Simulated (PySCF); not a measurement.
Run report: C5H7BF2S, excited-state calculation

System: C5H7BF2S.
Method: TDDFT PBE0/def2-SVPD, vertical, gas phase, core orbitals frozen in the response (PySCF 2.14.0).

The geometry comes from this level: GFN2-xTB.

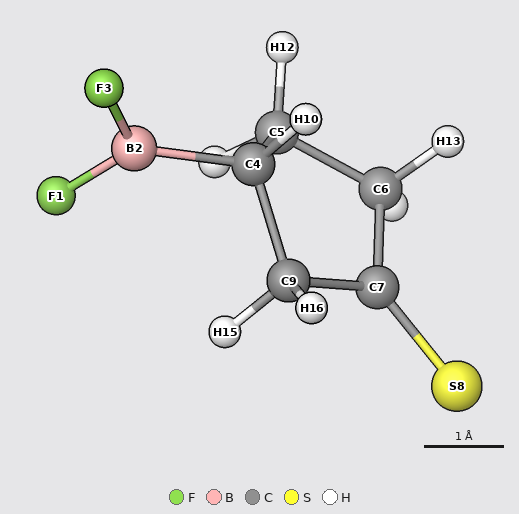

*The structure as given in the input (ball-and-stick view, seen at a tilt; atoms are numbered from 1 in the order of the input).*

Input
```
{"job": {"kind": "uv", "xc": "PBE0", "basis": "def2-SVPD", "nstates": 6, "ntriplets": 2}, "charge": 0, "multiplicity": 1}
F      2.712728    -0.964614    -0.299774
B      2.187379     0.232519    -0.458050
F      3.055157     1.157720    -0.806886
C      0.643376     0.511151    -0.250424
C      0.128443     0.155244     1.162273
C     -1.384330     0.033378     0.978882
C     -1.560620    -0.461520    -0.419930
S     -2.937906    -1.020347    -1.055908
C     -0.257901    -0.361374    -1.149394
H      0.407753     1.561492    -0.445630
H      0.545115    -0.803928     1.472991
H      0.403876     0.908618     1.897718
H     -1.864131     1.013459     1.060372
H     -1.863964    -0.622445     1.705343
H      0.159087    -1.368621    -1.247474
H     -0.381660     0.038213    -2.155521
```

The first line tells a small driver script what to run in PySCF; the rest is the geometry in Å.

Run on 1 CPU thread, shared host.

Launched with:
```bash
OMP_NUM_THREADS=1 python <driver script> task.json out
```

The program's output
```
coarse grid: 14656 points
cycle   1  E = -816.4137502970  dE =  1.182e+00  |g| = 6.309e-01  |ddm| = 7.502e+00
cycle   2  E = -816.3346706773  dE =  7.908e-02  |g| = 9.183e-01  |ddm| = 2.153e+00
cycle   3  E = -816.4915227719  dE = -1.569e-01  |g| = 1.511e-01  |ddm| = 1.268e+00
cycle   4  E = -816.4969756129  dE = -5.453e-03  |g| = 5.850e-02  |ddm| = 4.048e-01
cycle   5  E = -816.4978523543  dE = -8.767e-04  |g| = 1.480e-02  |ddm| = 1.494e-01
cycle   6  E = -816.4979027733  dE = -5.042e-05  |g| = 3.518e-03  |ddm| = 2.856e-02
cycle   7  E = -816.4979055382  dE = -2.765e-06  |g| = 7.481e-04  |ddm| = 1.074e-02
final grid: 139808 points
cycle   8  E = -816.5900030584  dE = -5.712e-05  |g| = 1.113e-02  |ddm| = 1.711e-01
cycle   9  E = -816.5899112207  dE =  9.184e-05  |g| = 2.114e-02  |ddm| = 5.735e-02
cycle  10  E = -816.5900353149  dE = -1.241e-04  |g| = 2.619e-03  |ddm| = 4.238e-02
cycle  11  E = -816.5900371012  dE = -1.786e-06  |g| = 2.665e-04  |ddm| = 5.556e-03
cycle  12  E = -816.5900371174  dE = -1.622e-08  |g| = 8.727e-05  |ddm| = 8.597e-04
cycle  13  E = -816.5900371185  dE = -1.151e-09  |g| = 4.038e-05  |ddm| = 1.971e-04
cycle  14  E = -816.5900371188  dE = -3.060e-10  |g| = 5.017e-06  |ddm| = 7.054e-05
```

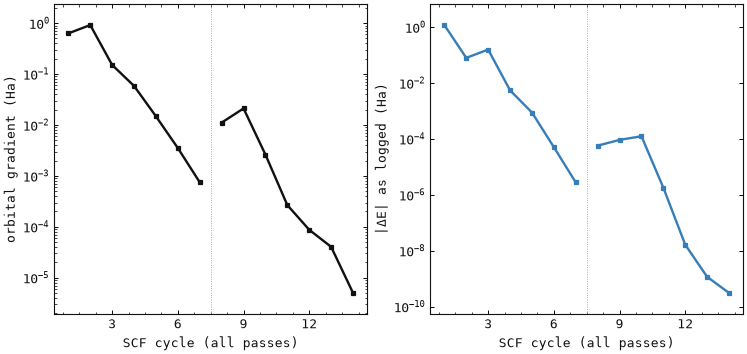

*Convergence of the self-consistent field: orbital gradient and size of the energy change against the SCF cycle. The dotted line marks the change from a coarse to the final integration grid.*

The first 7 cycles use a coarse grid, the final grid takes over at cycle 8, and the field converges after 14 cycles in all.

```
converged SCF energy = -816.5900371188

Static polarisability (au): isotropic 90.787, principal 70.247 84.766 117.350

Singlet excitations
state   eV       nm        f      main configurations
  1   2.4833    499.3   0.00004   H->L 1.00
  2   5.3703    230.9   0.01146   H->L+1 0.82, H-1->L 0.16
  3   5.6011    221.4   0.27584   H-1->L 0.78, H->L+1 0.16
  4   5.6931    217.8   0.02023   H->L+2 0.88, H->L+3 0.09
  5   6.3380    195.6   0.00292   H-4->L 0.37, H-2->L 0.37, H-3->L 0.18
  6   6.3619    194.9   0.04279   H->L+3 0.76, H->L+2 0.09

Triplet excitations (Tamm-Dancoff, eV): 2.0261 3.1392
```

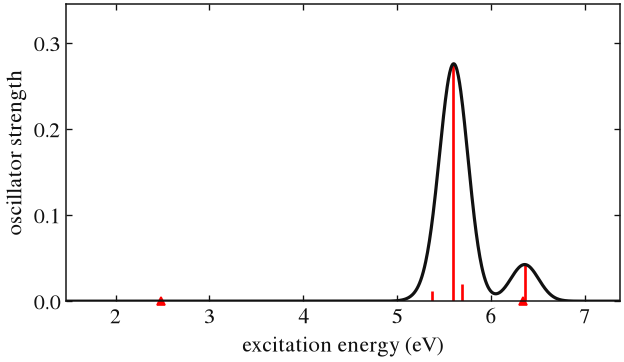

*Computed excitations as sticks (degenerate states added up, dark ones marked on the axis), with a Gaussian envelope of 0.35 eV full width at half maximum, scaled to the tallest.*

Of the 6 states the lowest lies at 2.48 eV (f = 0.000); the strongest line is at 5.60 eV, or 221 nm (f = 0.276).

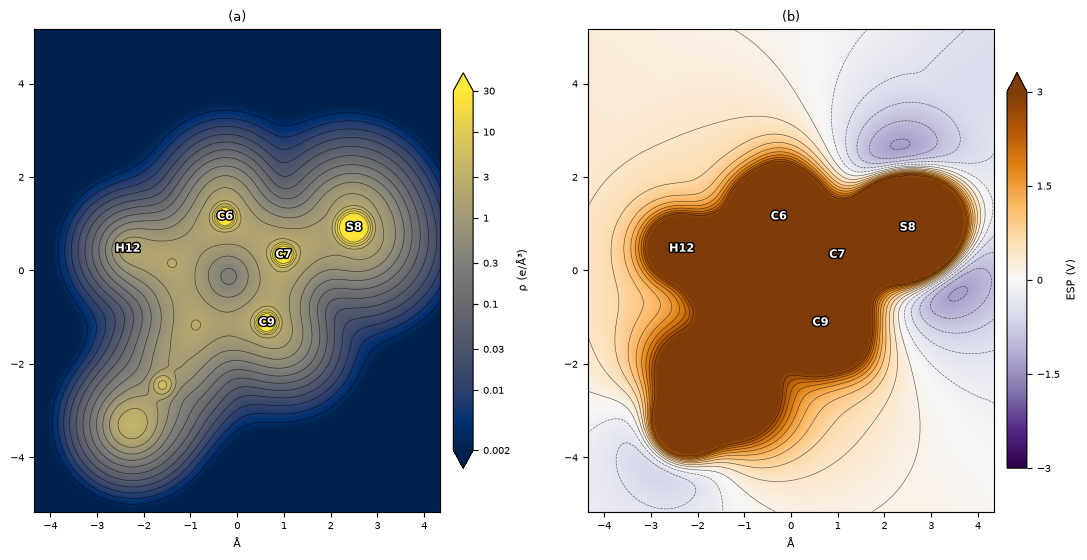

*(a) total electron density; (b) molecular electrostatic potential on the plane of atoms C6, C7 and C9.*

C–S (1.62 Å): ρ at the midpoint is about 1.7 e/Å³.

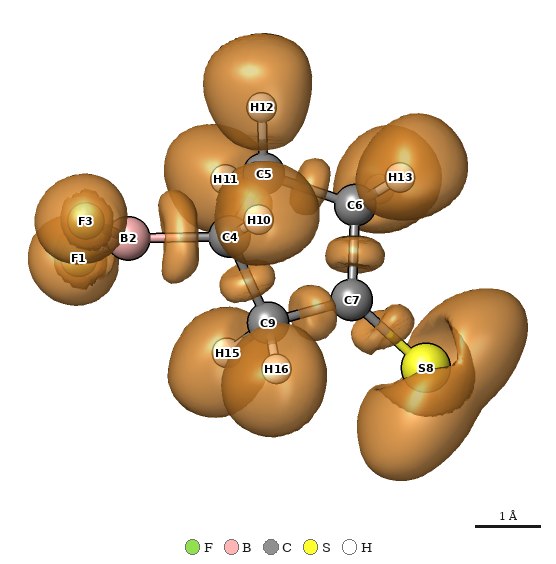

*Isosurface of the electron localisation function at 0.8 (orange), seen at a tilt. Only the valence region is drawn (cores and ρ < 0.01 e/Å³ removed).*

Profiles from the grid: B–F (1.32 Å): the ELF peaks at about 0.85 between the atoms (a shared but strongly polarised pair).

Results in brief

| quantity | value |
| --- | --- |
| outcome | converged |
| total energy | −816.590037 hartree |
| HOMO | −6.44 eV |
| LUMO | −2.20 eV |
| dipole moment | 2.16 D |
| mean polarisability | 90.79 a.u. |
| lowest singlet excitation | 2.48 eV |
| wall time | 96 s |
| peak memory | 1 GiB |

Hardware used: one thread of Arm Neoverse N1. The machine was shared with other jobs.
